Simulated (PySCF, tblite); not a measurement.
# C₂H₅N: geometry, vibrations

Aim: compute the geometry, vibrations of C₂H₅N (`C1CN1`).

Programs: tblite 0.8.0 and PySCF 2.14.0, with routines of our own; each step states its level. All values are computed. Atoms count from 0.

## 1. The starting structure

8 atoms, charge 0, multiplicity 1; geometry from: start built from the parent or by distance geometry.

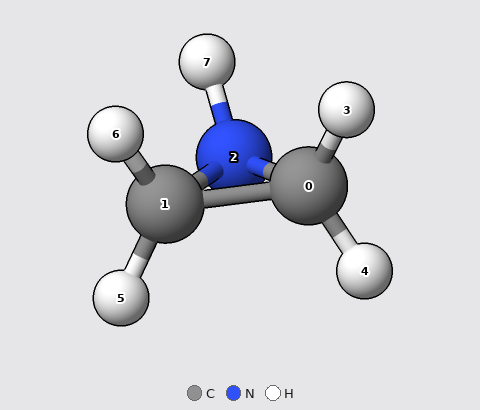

The starting geometry (carbon grey, nitrogen blue, hydrogen white).

## 2. Optimising the geometry with GFN2-xTB

Job settings and geometry (Å):

```
{"job": {"kind": "relax", "xc": "GFN2-xTB", "basis": "xTB"}, "charge": 0, "multiplicity": 1}
C      0.822100    -0.067300     0.022900
C     -0.654000    -0.425800    -0.023600
N     -0.142800     0.816200    -0.562200
H      1.252300     0.162900     0.987900
H      1.457900    -0.600100    -0.658300
H     -1.067700    -1.114400    -0.778300
H     -1.126700    -0.403400     0.978900
H     -0.523100     1.650700    -0.016400
```

The run is started by

```
$ OMP_NUM_THREADS=1 python redox_run.py task.json out
```

One launch serves the whole session: the jobs run in the order shown.

Log:

```text
step      E/eV     max force
  0    -263.95368    1.848
  1    -264.05379    0.717
  2    -264.08583    0.542
  3    -264.10954    0.471
  4    -264.12277    0.452
  5    -264.13773    0.375
  6    -264.14487    0.279
  7    -264.14747    0.104
  8    -264.14844    0.097
  9    -264.14908    0.063
 10    -264.14935    0.057
 11    -264.14951    0.039
 12    -264.14968    0.044
 13    -264.14988    0.041
 14    -264.15005    0.042
 15    -264.15013    0.027
 16    -264.15017    0.017
 17    -264.15019    0.013
 18    -264.15021    0.010
 19    -264.15021    0.005
```

Hardware: 1 thread of Arm Neoverse N1, shared host.

Step by step:

| step | energy from step 0 (eV) | largest force (eV/Å) |
| --- | --- | --- |
| 0 | 0.0000 | 1.8482 |
| 1 | -0.1001 | 0.7166 |
| 2 | -0.1321 | 0.5423 |
| 3 | -0.1559 | 0.4713 |
| 4 | -0.1691 | 0.4523 |
| 5 | -0.1840 | 0.3747 |
| 6 | -0.1912 | 0.2792 |
| 7 | -0.1938 | 0.1043 |
| 8 | -0.1948 | 0.0972 |
| 9 | -0.1954 | 0.0633 |
| 10 | -0.1957 | 0.0572 |
| 11 | -0.1958 | 0.0391 |
| 12 | -0.1960 | 0.0437 |
| 13 | -0.1962 | 0.0409 |
| 14 | -0.1964 | 0.0417 |
| 15 | -0.1964 | 0.0270 |
| 16 | -0.1965 | 0.0170 |
| 17 | -0.1965 | 0.0135 |
| 18 | -0.1965 | 0.0104 |
| 19 | -0.1965 | 0.0054 |

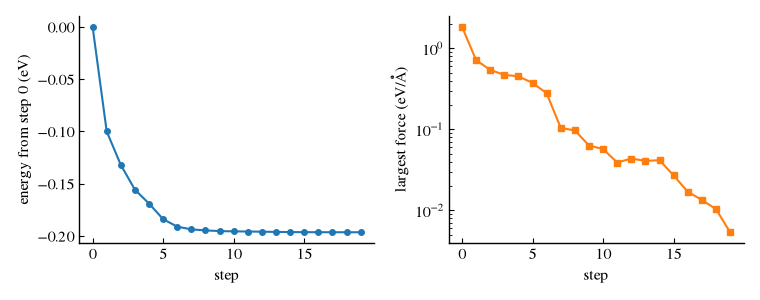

Energy and force, step by step.

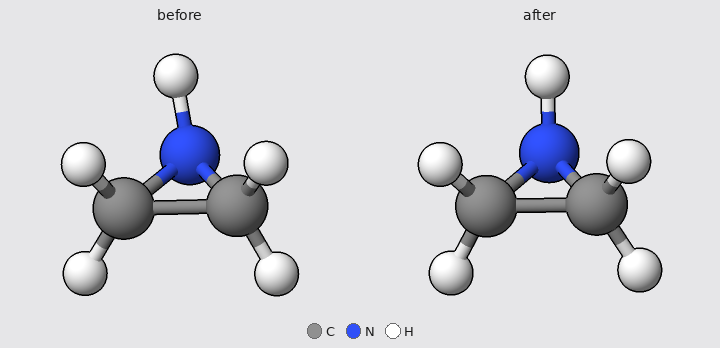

The geometry before (left) and after (right).

Distances of close pairs at the start and the end, largest changes first:

| bond | before (Å) | after (Å) | change (Å) |
| --- | --- | --- | --- |
| N2–H7 | 1.067 | 1.015 | -0.052 |
| C0–C1 | 1.520 | 1.477 | -0.042 |
| C1–H6 | 1.109 | 1.084 | -0.024 |
| C1–H5 | 1.102 | 1.081 | -0.021 |
| C0–N2 | 1.433 | 1.444 | +0.011 |
| C0–H4 | 1.073 | 1.081 | +0.008 |
| C1–N2 | 1.447 | 1.444 | -0.003 |
| C0–H3 | 1.081 | 1.084 | +0.003 |

The final coordinates are the input of the step that follows.

## 3. Infrared spectrum with GFN2-xTB

Job settings and geometry (Å):

```
{"job": {"kind": "ir", "xc": "GFN2-xTB", "basis": "xTB"}, "charge": 0, "multiplicity": 1}
C      0.781190    -0.075732     0.021613
C     -0.654091    -0.425066     0.001381
N     -0.188753     0.818644    -0.564883
H      1.244816     0.178498     0.968425
H      1.446070    -0.548274    -0.688330
H     -1.008013    -1.145890    -0.722665
H     -1.207557    -0.419016     0.933805
H     -0.395547     1.635659     0.001524
```

Log:

```text
mode    cm-1     km/mol
  1     786.6     12.66
  2     899.8     10.68
  3     947.1     60.37
  4     980.9      0.21
  5    1010.6      2.96
  6    1075.5      0.08
  7    1082.1      0.12
  8    1114.1      2.46
  9    1220.0     10.03
 10    1223.6     32.69
 11    1330.6      6.96
 12    1445.7      1.59
 13    1489.9      8.45
 14    3023.3     27.09
 15    3030.9     65.43
 16    3069.6     23.21
 17    3076.6     45.23
 18    3361.1     16.62
ZPE 180.446  H(298)-E 191.376  G(298)-E 117.050 kJ/mol  S 249.29 J/(mol K)
```

The strongest bands and the atoms that carry them (share of the mass-weighted mode):

| cm⁻¹ | km/mol | atoms |
| --- | --- | --- |
| 787 | 12.7 | H6 22 %, H3 22 %, H5 22 %, H4 22 % |
| 947 | 60.4 | H7 32 %, N2 16 %, H6 10 %, H4 10 % |
| 1224 | 32.7 | H7 34 %, N2 19 % |
| 3023 | 27.1 | H3 52 %, H6 39 % |
| 3031 | 65.4 | H6 52 %, H3 39 % |
| 3070 | 23.2 | H4 54 %, H5 38 % |
| 3077 | 45.2 | H5 53 %, H4 36 % |
| 3361 | 16.6 | H7 93 % |

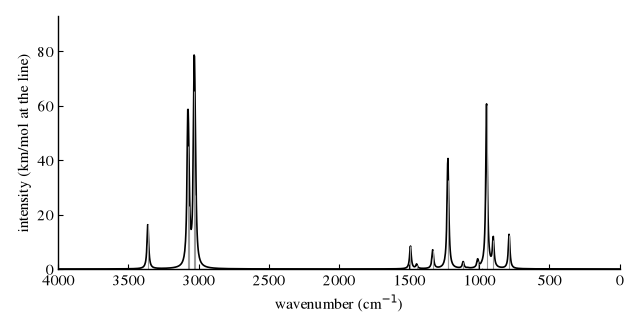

The infrared spectrum from these modes, unscaled. Lines are broadened to a width of 14 cm⁻¹ (Lorentzian).

## 4. Relaxing the molecule at PBE0-D3(BJ)/def2-SVP

Settings changed since step 3:

```diff
@@ -1,2 +1,2 @@
-{"job": {"kind": "ir", "xc": "GFN2-xTB", "basis": "xTB"}, "charge": 0, "multiplicity": 1}
+{"job": {"xc": "PBE0", "basis": "def2-SVP", "d3": "d3bj", "grid": 1, "kind": "geom"}, "charge": 0, "multiplicity": 1}
 C      0.781190    -0.075732     0.021613
```

Log:

```text
step   0  E = -133.66639751  max force = 0.009220
step   1  E = -133.66734428  max force = 0.002335
step   2  E = -133.66735682  max force = 0.000127
optimisation converged
```

Run time: 5.5 s. Hardware: 1 thread of Arm Neoverse N1, shared host; peak memory 0.3 GiB.

Step by step:

| step | energy from step 0 (eV) | largest force component (eV/Å) |
| --- | --- | --- |
| 0 | 0.0000 | 0.4741 |
| 1 | -0.0258 | 0.1201 |
| 2 | -0.0261 | 0.0065 |

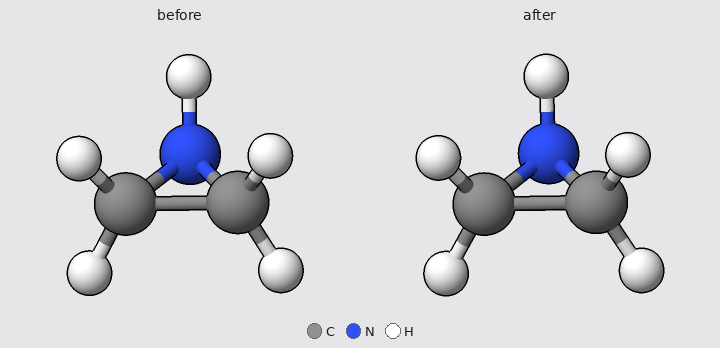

Before and after, at one scale.

Close pairs (by a distance rule), those that changed most:

| bond | before (Å) | after (Å) | change (Å) |
| --- | --- | --- | --- |
| C1–H5 | 1.081 | 1.096 | +0.014 |
| C0–H4 | 1.081 | 1.096 | +0.014 |
| C1–H6 | 1.084 | 1.096 | +0.012 |
| C0–H3 | 1.084 | 1.096 | +0.012 |
| C1–N2 | 1.444 | 1.452 | +0.008 |
| C0–N2 | 1.444 | 1.452 | +0.008 |
| N2–H7 | 1.015 | 1.018 | +0.003 |
| C0–C1 | 1.477 | 1.479 | +0.002 |

The final coordinates are the input of the step that follows.

| at the end point | value |
| --- | --- |
| point group (found at 0.08 Å tolerance) | Cs |
| rotational constants (GHz, main isotopes) | 23.369, 21.233, 13.629 |
| dipole moment (D) | 1.69 |

## 5. Harmonic vibrations (C₂H₅N): PBE0-D3(BJ)/def2-SVP

Job settings and geometry (Å):

```
{"job": {"xc": "PBE0", "basis": "def2-SVP", "d3": "d3bj", "grid": 2, "kind": "hessian"}, "charge": 0, "multiplicity": 1}
C      0.781602    -0.069563     0.006965
C     -0.654411    -0.423059    -0.011796
N     -0.194223     0.832135    -0.578283
H      1.233259     0.182325     0.973804
H      1.473019    -0.540032    -0.700967
H     -1.030982    -1.156288    -0.733674
H     -1.195032    -0.415245     0.942078
H     -0.393262     1.606510     0.052454
```

Log:

```text
coarse grid: 6336 points
cycle   1  E = -133.6349308272  dE =  3.085e-01  |g| = 2.562e-01  |ddm| = 2.717e+00
cycle   2  E = -133.6340681224  dE =  8.627e-04  |g| = 2.791e-01  |ddm| = 6.335e-01
cycle   3  E = -133.6517428731  dE = -1.767e-02  |g| = 4.747e-02  |ddm| = 3.218e-01
cycle   4  E = -133.6521653147  dE = -4.224e-04  |g| = 1.463e-02  |ddm| = 4.335e-02
cycle   5  E = -133.6522124997  dE = -4.718e-05  |g| = 3.767e-03  |ddm| = 1.464e-02
cycle   6  E = -133.6522157797  dE = -3.280e-06  |g| = 3.828e-04  |ddm| = 3.326e-03
final grid: 60272 points
cycle   7  E = -133.6673751471  dE = -1.272e-05  |g| = 6.065e-03  |ddm| = 1.608e-02
cycle   8  E = -133.6673722176  dE =  2.929e-06  |g| = 7.100e-03  |ddm| = 1.273e-02
cycle   9  E = -133.6673844624  dE = -1.224e-05  |g| = 5.138e-04  |ddm| = 6.931e-03
cycle  10  E = -133.6673845168  dE = -5.437e-08  |g| = 1.512e-04  |ddm| = 4.947e-04
cycle  11  E = -133.6673845216  dE = -4.874e-09  |g| = 1.305e-05  |ddm| = 1.357e-04
cycle  12  E = -133.6673845217  dE = -3.962e-11  |g| = 2.553e-06  |ddm| = 1.824e-05
converged SCF energy = -133.6673845217

mode    cm-1
  1     770.3
  2     910.6
  3     922.3
  4     944.5
  5     986.0
  6    1105.3
  7    1124.7
  8    1137.7
  9    1250.4
 10    1266.2
 11    1310.6
 12    1471.7
 13    1523.5
 14    3116.3
 15    3123.6
 16    3209.4
 17    3218.7
 18    3564.0
ZPE 185.157  H(298)-E 196.094  G(298)-E 121.722 kJ/mol  S 249.45 J/(mol K)
```

Run time: 48 s. Hardware: 1 thread of Arm Neoverse N1, shared host; peak memory 0.98 GiB.

Zero-point energy 185.16 kJ/mol (xTB gave 180.45).

## 6. Summary of results

```
                                 quantity                    value
strongest single infrared mode (GFN2-xTB)     3031 cm⁻¹, 65 km/mol
             zero-point energy (GFN2-xTB)            43.1 kcal/mol
                              point group                       Cs
     rotational constants (main isotopes)  23.37, 21.23, 13.63 GHz
```

**Reading.** All 18 modes are real, so the xTB geometry is a minimum. The strongest single mode, at 3031 cm⁻¹, moves mainly H6 and H3. Unscaled tight-binding wavenumbers are off by several per cent, some by more. Its intensities can rank the bands wrongly. Relaxing lowered the energy by 0.026 eV in 2 steps; the close pair that moved most is C1–H5, from 1.081 to 1.096 Å (PBE0/def2-SVP).
